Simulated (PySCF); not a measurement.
# C$_{6}$H$_{12}$: spin–spin coupling calculation

- system: C$_{6}$H$_{12}$ (2,3-dimethyl-2-butene), SMILES CC(C)=C(C)C
- method: PBE0/cc-pVDZ indirect spin-spin coupling, non-relativistic, gas phase (PySCF 2.14.0)

The geometry comes from this level: GFN2-xTB. It belongs to a series of runs on one base structure; here: PBE0/cc-pVDZ; grid level 4. Figures and captions count atoms from 1; the log counts them from 0 in places.

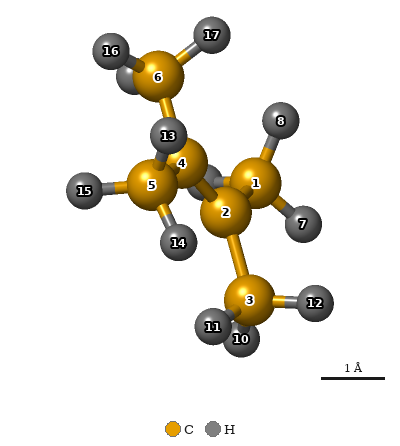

Fig. 1: The structure as given in the input (ball-and-stick view, seen at a tilt; atoms are numbered from 1 in the order of the input).

**Input file**
```
{"job": {"kind": "j", "xc": "PBE0", "basis": "cc-pVDZ", "grid": 4}, "charge": 0, "multiplicity": 1}
C      1.369610    -1.313816    -0.234908
C      0.662606     0.007429    -0.080015
C      1.581698     1.195493    -0.111786
C     -0.659144     0.065278     0.079204
C     -1.461741     1.329011     0.196009
C     -1.489884    -1.189689     0.148239
H      2.375422    -1.163853    -0.619103
H      0.834897    -1.972092    -0.916307
H      1.447140    -1.822705     0.726886
H      2.477123     0.976570     0.468607
H      1.124607     2.089287     0.300158
H      1.892460     1.406930    -1.136197
H     -2.304641     1.288080    -0.493507
H     -0.882623     2.217304    -0.031812
H     -1.863955     1.426954     1.205324
H     -2.486942    -0.964137     0.517625
H     -1.589102    -1.643569    -0.838663
H     -1.036289    -1.926158     0.808591
```

The first line tells a small driver script what to run in PySCF; the rest is the geometry in Å.

Launch command:
```bash
OMP_NUM_THREADS=1 python <driver script> task.json out
```

**Output**
```
coarse grid: 13960 points
cycle   1  E = -235.4998286608  dE =  5.192e-01  |g| = 4.292e-01  |ddm| = 7.498e+00
cycle   2  E = -235.4971765652  dE =  2.652e-03  |g| = 4.492e-01  |ddm| = 1.840e+00
cycle   3  E = -235.5532936678  dE = -5.612e-02  |g| = 2.516e-02  |ddm| = 9.257e-01
cycle   4  E = -235.5534032414  dE = -1.096e-04  |g| = 1.555e-02  |ddm| = 6.739e-02
cycle   5  E = -235.5534633033  dE = -6.006e-05  |g| = 2.716e-03  |ddm| = 2.890e-02
cycle   6  E = -235.5534650701  dE = -1.767e-06  |g| = 2.359e-04  |ddm| = 4.551e-03
final grid: 360144 points
cycle   7  E = -235.5627878231  dE = -4.159e-05  |g| = 8.900e-03  |ddm| = 8.335e-02
cycle   8  E = -235.5627852143  dE =  2.609e-06  |g| = 9.474e-03  |ddm| = 3.551e-02
cycle   9  E = -235.5628096968  dE = -2.448e-05  |g| = 3.879e-04  |ddm| = 1.873e-02
cycle  10  E = -235.5628097237  dE = -2.692e-08  |g| = 2.254e-04  |ddm| = 9.557e-04
cycle  11  E = -235.5628097355  dE = -1.180e-08  |g| = 6.778e-05  |ddm| = 3.862e-04
cycle  12  E = -235.5628097366  dE = -1.058e-09  |g| = 2.345e-05  |ddm| = 1.257e-04
cycle  13  E = -235.5628097367  dE = -1.397e-10  |g| = 8.712e-07  |ddm| = 3.693e-05
```

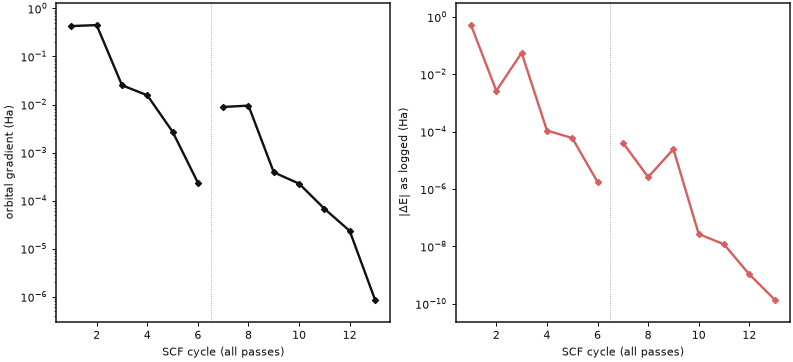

Fig. 2: Convergence of the self-consistent field: orbital gradient and size of the energy change against the SCF cycle. The dotted line marks the change from a coarse to the final integration grid. The first 6 cycles use a coarse grid, the final grid takes over at cycle 7, and the field converges after 13 cycles in all.

```
converged SCF energy = -235.5628097367

Indirect spin-spin couplings (Hz)
  i      j    bonds     total        FC       PSO       DSO        SD
  0 C    1 C    1     56.273    56.990    -0.950     0.232         -
  0 C    2 C    2      1.555     1.732    -0.172    -0.006         -
  0 C    3 C    2     -0.570    -0.330    -0.232    -0.008         -
  0 C    4 C    3      3.448     3.478     0.042    -0.073         -
  0 C    5 C    3      3.065     3.083    -0.042     0.024         -
  0 C    6 H    1    133.036   131.436     0.873     0.727         -
  0 C    7 H    1    133.246   131.659     0.836     0.752         -
  0 C    8 H    1    132.630   131.000     0.890     0.740         -
  0 C    9 H    3      3.802     3.772    -0.049     0.080         -
  0 C   10 H    3      6.304     6.475     0.263    -0.435         -
  0 C   11 H    3      1.341     1.390     0.049    -0.099         -
  0 C   12 H    4     -1.165    -1.076     0.187    -0.276         -
  0 C   13 H    4     -0.464    -0.359     0.158    -0.264         -
  0 C   14 H    4     -1.558    -1.472     0.186    -0.271         -
  0 C   15 H    4      0.778     0.875     0.232    -0.328         -
  0 C   16 H    4     -1.248    -1.270    -0.044     0.065         -
  1 C    2 C    1     57.447    58.260    -1.044     0.231         -
  1 C    3 C    1    102.364   110.784    -8.694     0.274         -
  1 C    4 C    2     -0.704    -0.428    -0.259    -0.017         -
  1 C    5 C    2     -0.566    -0.328    -0.230    -0.008         -
  1 C    6 H    2     -4.215    -4.073    -0.084    -0.058         -
  1 C    7 H    2     -4.627    -4.572     0.003    -0.057         -
  1 C    8 H    2     -7.648    -7.730     0.123    -0.040         -
  1 C    9 H    2     -6.417    -6.351    -0.030    -0.036         -
  1 C   10 H    2     -2.665    -2.478    -0.104    -0.084         -
  1 C   11 H    2     -8.586    -8.613     0.067    -0.040         -
  1 C   12 H    3      6.828     7.022     0.150    -0.344         -
  1 C   13 H    3      2.782     3.059    -0.360     0.082         -
  1 C   14 H    3      7.436     7.619     0.089    -0.272         -
  1 C   15 H    3      5.086     5.325     0.200    -0.439         -
  1 C   16 H    3      6.554     6.757    -0.116    -0.088         -
  1 C   17 H    3      4.762     4.971    -0.248     0.039         -
  2 C    3 C    2     -0.718    -0.445    -0.257    -0.017         -
  2 C    4 C    3      3.098     3.228    -0.139     0.009         -
  2 C    5 C    3      3.418     3.447     0.043    -0.073         -
  2 C    6 H    3      4.710     4.631    -0.069     0.148         -
  2 C    7 H    3      3.770     3.919     0.225    -0.374         -
  2 C    8 H    3      1.447     1.548     0.138    -0.239         -
  2 C    9 H    1    134.557   132.950     0.887     0.720         -
  2 C   10 H    1    131.263   129.709     0.815     0.740         -
  2 C   11 H    1    133.831   132.226     0.888     0.717         -
  2 C   12 H    4     -0.941    -0.836     0.139    -0.244         -
  2 C   13 H    4      0.345     0.228    -0.176     0.294         -
  2 C   14 H    4     -1.603    -1.521     0.079    -0.161         -
  2 C   15 H    4      0.181     0.292     0.197    -0.308         -
  2 C   16 H    4     -1.874    -1.788     0.170    -0.256         -
  2 C   17 H    4     -1.191    -1.100     0.155    -0.246         -
  3 C    4 C    1     57.413    58.269    -1.087     0.231         -
  3 C    5 C    1     56.191    56.896    -0.937     0.233         -
  3 C    6 H    3      5.142     5.379     0.199    -0.437         -
  3 C    7 H    3      4.586     4.799    -0.258     0.045         -
  3 C    8 H    3      6.743     6.943    -0.106    -0.095         -
  3 C    9 H    3      6.408     6.612     0.165    -0.369         -
  3 C   10 H    3      3.018     3.290    -0.347     0.076         -
  3 C   11 H    3      7.553     7.734     0.058    -0.239         -
  3 C   12 H    2     -7.096    -7.055    -0.008    -0.034         -
  3 C   13 H    2     -2.298    -2.092    -0.120    -0.086         -
  3 C   14 H    2     -8.298    -8.303     0.045    -0.040         -
  3 C   15 H    2     -4.124    -3.981    -0.085    -0.057         -
  3 C   16 H    2     -7.456    -7.536     0.124    -0.044         -
  3 C   17 H    2     -4.848    -4.802     0.008    -0.054         -
  4 C    5 C    2      1.454     1.629    -0.169    -0.006         -
  4 C    7 H    4     -1.137    -1.045     0.155    -0.247         -
  4 C    8 H    4     -1.931    -1.845     0.170    -0.256         -
  4 C    9 H    4     -0.630    -0.517     0.154    -0.266         -
  4 C   10 H    4      0.281     0.175    -0.170     0.276         -
  4 C   11 H    4     -1.746    -1.676     0.057    -0.127         -
  4 C   12 H    1    134.556   132.944     0.892     0.720         -
  4 C   13 H    1    131.148   129.599     0.808     0.742         -
  4 C   14 H    1    133.910   132.305     0.887     0.718         -
  4 C   15 H    3      4.759     4.675    -0.069     0.153         -
  4 C   16 H    3      1.577     1.679     0.147    -0.249         -
  4 C   17 H    3      3.475     3.622     0.221    -0.368         -
  5 C    6 H    4      0.718     0.814     0.230    -0.326         -
  5 C    8 H    4     -1.332    -1.350    -0.038     0.055         -
  5 C    9 H    4     -0.889    -0.796     0.189    -0.282         -
  5 C   10 H    4     -0.557    -0.453     0.157    -0.261         -
  5 C   11 H    4     -1.731    -1.648     0.184    -0.267         -
  5 C   12 H    3      3.273     3.258    -0.033     0.048         -
  5 C   13 H    3      6.679     6.853     0.270    -0.444         -
  5 C   14 H    3      1.710     1.740     0.029    -0.058         -
  5 C   15 H    1    132.845   131.241     0.876     0.727         -
  5 C   16 H    1    132.589   130.960     0.889     0.740         -
  5 C   17 H    1    133.474   131.882     0.840     0.751         -
  6 H    7 H    2    -11.382   -10.920     1.978    -2.439         -
  6 H    8 H    2    -12.861   -12.424     2.000    -2.437         -
  6 H   10 H    4      0.229     0.707     1.126    -1.604         -
  6 H   11 H    4     -0.309    -0.539    -0.491     0.722         -
  6 H   12 H    5      0.408     0.769     0.788    -1.149         -
  6 H   13 H    5     -0.253     0.020     0.638    -0.911         -
  6 H   16 H    5      0.354     0.655     0.680    -0.981         -
  6 H   17 H    5     -0.241     0.101     0.811    -1.153         -
  7 H    8 H    2    -14.691   -14.306     1.941    -2.326         -
  7 H    9 H    4     -0.732    -0.253     1.121    -1.600         -
  7 H   11 H    4     -1.729    -1.471     0.550    -0.807         -
  7 H   12 H    5      0.983     1.189     0.446    -0.652         -
  7 H   13 H    5     -0.174     0.166     0.700    -1.041         -
  7 H   14 H    5      2.002     2.345     0.792    -1.135         -
  7 H   15 H    5     -0.250     0.090     0.805    -1.145         -
  7 H   16 H    5      1.635     1.073    -1.416     1.978         -
  7 H   17 H    5      1.631     1.242    -0.841     1.230         -
  8 H    9 H    4     -1.597    -1.618    -0.048     0.069         -
  8 H   10 H    4     -0.580    -0.148     0.936    -1.368         -
  8 H   11 H    4     -3.072    -2.586     1.127    -1.614         -
  8 H   12 H    5      2.686     3.046     0.823    -1.183         -
  8 H   14 H    5      3.969     4.176     0.421    -0.628         -
  8 H   15 H    5      0.238     0.548     0.700    -1.009         -
  8 H   16 H    5      3.207     3.349     0.390    -0.531         -
  8 H   17 H    5      1.796     1.262    -1.346     1.880         -
  9 H   10 H    2    -11.576   -11.133     1.974    -2.417         -
  9 H   11 H    2    -14.571   -14.153     2.030    -2.448         -
  9 H   12 H    5      1.340     1.792     1.008    -1.459         -
  9 H   13 H    5     -0.284    -0.044     0.590    -0.829         -
  9 H   14 H    5      1.292     1.576     0.608    -0.892         -
  9 H   15 H    5      0.255     0.628     0.816    -1.189         -
  9 H   16 H    5      2.017     2.369     0.808    -1.159         -
  9 H   17 H    5      0.765     0.979     0.464    -0.678         -
 10 H   11 H    2    -12.313   -11.861     2.002    -2.454         -
 10 H   12 H    5     -0.159     0.068     0.566    -0.793         -
 10 H   13 H    5      0.557    -0.372    -2.410     3.339         -
 10 H   14 H    5      0.489     0.450    -0.129     0.168         -
 10 H   15 H    5     -0.257     0.014     0.630    -0.902         -
 11 H   12 H    5      2.066     2.297     0.483    -0.715         -
 11 H   13 H    5      0.304     0.217    -0.242     0.329         -
 11 H   14 H    5      2.861     3.242     0.871    -1.253         -
 11 H   16 H    5      4.128     4.330     0.409    -0.610         -
 11 H   17 H    5      2.268     2.619     0.807    -1.158         -
 12 H   13 H    2    -11.589   -11.145     1.978    -2.422         -
 12 H   14 H    2    -14.933   -14.522     2.030    -2.441         -
 12 H   16 H    4     -1.907    -1.913    -0.025     0.032         -
 12 H   17 H    4     -1.066    -0.574     1.142    -1.634         -
 13 H   14 H    2    -11.799   -11.341     1.999    -2.456         -
 13 H   15 H    4      0.273     0.754     1.133    -1.615         -
 13 H   16 H    4     -0.535    -0.072     1.009    -1.473         -
 13 H   17 H    4      0.179     0.727     1.204    -1.752         -
 14 H   15 H    4     -0.154    -0.468    -0.682     0.996         -
 14 H   16 H    4     -2.692    -2.224     1.096    -1.564         -
 14 H   17 H    4     -1.733    -1.497     0.508    -0.744         -
 15 H   16 H    2    -12.713   -12.276     1.999    -2.436         -
 15 H   17 H    2    -11.439   -10.979     1.978    -2.439         -
 16 H   17 H    2    -14.766   -14.380     1.944    -2.329         -
```

**Key numbers**

| quantity | value |
| --- | --- |
| outcome | converged |
| total energy | −235.562810 hartree |
| HOMO | −6.11 eV |
| LUMO | 1.17 eV |
| dipole moment | 0.06 D |
| hardware | 1 CPU thread, shared host |
| wall time | 31 s |
| peak memory | 0.75 GiB |

**Notes**

Settings chosen away from the usual ones: PBE0/cc-pVDZ; grid level 4.

Hardware: one thread of Arm Neoverse V1. The machine was shared with other jobs.
